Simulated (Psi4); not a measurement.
**C3H3NS (thiazole): HF/STO-3G**

Aim: the vertical singlet–triplet gap of C3H3NS (thiazole) at HF/STO-3G, from 2 runs. 

Program for the calculation: Psi4 1.11.

## (1) The structure to begin with

C3H3NS: 8 atoms, total charge 0, spin state singlet. As SMILES, `c1cscn1`. The shape is that of a PBE0-D4/def2-TZVP optimisation.

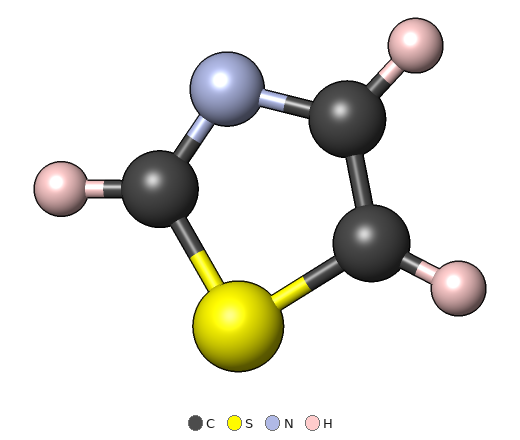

The structure, seen from a chosen angle (carbon dark grey, sulfur yellow, nitrogen light blue, hydrogen pink).

## (2) The energy at HF/STO-3G

The input, c3h3ns.xyz:

```xyz
8
C3H3NS
C     -0.315900     0.794600     0.466600
C      0.996500     0.480400     0.288700
S      1.117900    -0.982000    -0.578300
C     -0.594400    -1.067400    -0.640100
N     -1.212700    -0.085900    -0.061700
H     -0.675700     1.673200     0.985500
H      1.870300     1.021500     0.615600
H     -1.093800    -1.891400    -1.132100
```

The input, run.py:

```python
import numpy as np
from ase.calculators.psi4 import Psi4
from ase.io import read

a = read('c3h3ns.xyz')
calc = Psi4(atoms=a, method='hf', basis='STO-3G', memory='1600MB', num_threads=1, charge=0, multiplicity=1, label='psi4-calc')
calc.psi4.set_options({'puream': True, 'e_convergence': 1e-09, 'd_convergence': 1e-08, 'scf_type': 'pk'})
a.calc = calc

print(f'energy: {a.get_potential_energy():.6f} eV')
```

Started as:

```sh
$ python run.py
```

psi4-calc.dat:

```text
=> Loading Basis Set <=

    Name: STO-3G
    Role: ORBITAL
    Keyword: BASIS

         ---------------------------------------------------------
                                   SCF
                              RHF Reference
                        1 Threads,   1525 MiB Core
         ---------------------------------------------------------

  ==> Geometry <==

    Molecular point group: c1
    Full point group: C1

    Geometry (in Angstrom), charge = 0, multiplicity = 1:

       Center              X                  Y                   Z               Mass
    ------------   -----------------  -----------------  -----------------  -----------------
         C           -0.549974849915     1.139295619845     0.672466500296    12.000000000000
         C            0.762425150085     0.825095619845     0.494566500296    12.000000000000
         S            0.883825150085    -0.637304380155    -0.372433499704    31.972071174400
         C           -0.828474849915    -0.722704380155    -0.434233499704    12.000000000000
         N           -1.446774849915     0.258795619845     0.144166500296    14.003074004430
         H           -0.909774849915     2.017895619845     1.191366500296     1.007825032230
         H            1.636225150085     1.366195619845     0.821466500296     1.007825032230
         H           -1.327874849915    -1.546704380155    -0.926233499704     1.007825032230

  Running in c1 symmetry.

  Rotational constants: A =      0.28790  B =      0.18619  C =      0.11307 [cm^-1]
  Rotational constants: A =   8631.06052  B =   5581.78715  C =   3389.66151 [MHz]
  Nuclear repulsion =  206.486931293216486

  Charge       = 0
  Multiplicity = 1
  Electrons    = 44
  Nalpha       = 22
  Nbeta        = 22

  ==> Algorithm <==

  SCF Algorithm Type is PK.
  DIIS enabled.
  MOM disabled.
  Fractional occupation disabled.
  Guess Type is SAD.
  Energy threshold   = 1.00e-09
  Density threshold  = 1.00e-08
  Integral threshold = 1.00e-12

  ==> Primary Basis <==

  Basis Set: STO-3G
    Blend: STO-3G
    Number of shells: 20
    Number of basis functions: 32
    Number of Cartesian functions: 32
    Spherical Harmonics?: true
    Max angular momentum: 1

  ==> Integral Setup <==

  Using in-core PK algorithm.
   Calculation information:
      Number of atoms:                   8
      Number of AO shells:              20
      Number of primitives:             60
      Number of atomic orbitals:        32
      Number of basis functions:        32

      Integral cutoff                 1.00e-12
      Number of threads:                 1

  Performing in-core PK
  Using 279312 doubles for integral storage.
  We computed 19871 shell quartets total.
  Whereas there are 22155 unique shell quartets.

  ==> DiskJK: Disk-Based J/K Matrices <==

    J tasked:                  Yes
    K tasked:                  Yes
    wK tasked:                  No
    Memory [MiB]:             1144
    Schwarz Cutoff:          1E-12

  Minimum eigenvalue in the overlap matrix is 1.9316545685E-01.
  Reciprocal condition number of the overlap matrix is 7.9079882600E-02.
    Using symmetric orthogonalization.

  ==> Pre-Iterations <==

  SCF Guess: Superposition of Atomic Densities via on-the-fly atomic UHF (no occupation information).

   -------------------------
    Irrep   Nso     Nmo
   -------------------------
     A         32      32
   -------------------------
    Total      32      32
   -------------------------

  ==> Iterations <==

                        Total Energy        Delta E     RMS |[F,P]|

   @RHF iter SAD:  -558.07678122873767   -5.58077e+02   0.00000e+00
   @RHF iter   1:  -560.77022598779911   -2.69344e+00   1.01766e-02 DIIS/ADIIS
   @RHF iter   2:  -560.82555186202433   -5.53259e-02   5.75279e-03 DIIS/ADIIS
   @RHF iter   3:  -560.84364303072641   -1.80912e-02   7.10254e-04 DIIS/ADIIS
   @RHF iter   4:  -560.84445776507653   -8.14734e-04   3.46293e-04 DIIS/ADIIS
   @RHF iter   5:  -560.84462556990957   -1.67805e-04   1.28494e-04 DIIS/ADIIS
   @RHF iter   6:  -560.84466595780236   -4.03879e-05   3.11250e-05 DIIS
   @RHF iter   7:  -560.84466800907489   -2.05127e-06   1.48415e-05 DIIS
   @RHF iter   8:  -560.84466831275620   -3.03681e-07   4.06360e-06 DIIS
   @RHF iter   9:  -560.84466834390571   -3.11495e-08   1.30153e-06 DIIS
   @RHF iter  10:  -560.84466834674015   -2.83444e-09   4.45588e-07 DIIS
   @RHF iter  11:  -560.84466834714692   -4.06772e-10   1.23577e-07 DIIS
   @RHF iter  12:  -560.84466834718023   -3.33102e-11   3.68102e-08 DIIS
   @RHF iter  13:  -560.84466834718341   -3.18323e-12   4.55773e-09 DIIS
  Energy and wave function converged.

  ==> Post-Iterations <==

    Orbital Energies [Eh]
    ---------------------

    Doubly Occupied:

       1A    -90.842734     2A    -15.332403     3A    -11.069122
       4A    -11.050390     5A    -11.035218     6A     -8.735505
       7A     -6.367473     8A     -6.365781     9A     -6.363411
      10A     -1.226257    11A     -1.004579    12A     -0.937533
      13A     -0.733354    14A     -0.711324    15A     -0.633803
      16A     -0.522816    17A     -0.502530    18A     -0.500954
      19A     -0.423016    20A     -0.334695    21A     -0.309560
      22A     -0.280013

    Virtual:

      23A      0.245832    24A      0.381028    25A      0.433103
      26A      0.534774    27A      0.654103    28A      0.663265
      29A      0.776036    30A      0.860860    31A      0.937376
      32A      1.032964

    Final Occupation by Irrep:
              A
    DOCC [    22 ]
    NA   [    22 ]
    NB   [    22 ]

  @RHF Final Energy:  -560.84466834718341

   => Energetics <=

    Nuclear Repulsion Energy =            206.4869312932164860
    One-Electron Energy =               -1184.0982556778578783
    Two-Electron Energy =                 416.7666560374579490
    Total Energy =                       -560.8446683471834149

Computation Completed

Properties will be evaluated at   0.000000,   0.000000,   0.000000 [a0]

Properties computed using the SCF density matrix

 Multipole Moments:

 ------------------------------------------------------------------------------------
     Multipole            Electronic (a.u.)      Nuclear  (a.u.)        Total (a.u.)
 ------------------------------------------------------------------------------------

 L = 1.  Multiply by 2.5417464519 to convert [e a0] to [Debye]
 Dipole X            :          1.3307679           -0.5362918            0.7944761
 Dipole Y            :         -1.8677395            1.7049247           -0.1628148
 Dipole Z            :         -1.0998306            1.0084070           -0.0914236
 Magnitude           :                                                    0.8161245

 ------------------------------------------------------------------------------------

	total time  =          1 seconds =       0.02 minutes
```

The script printed:

```text
energy: -15261.360770 eV
```

Wall time 2.9 s (1 thread of Intel Xeon at 2.70GHz, shared host); peak memory 0.19 GiB.

(Continued in part 2 of 2.)
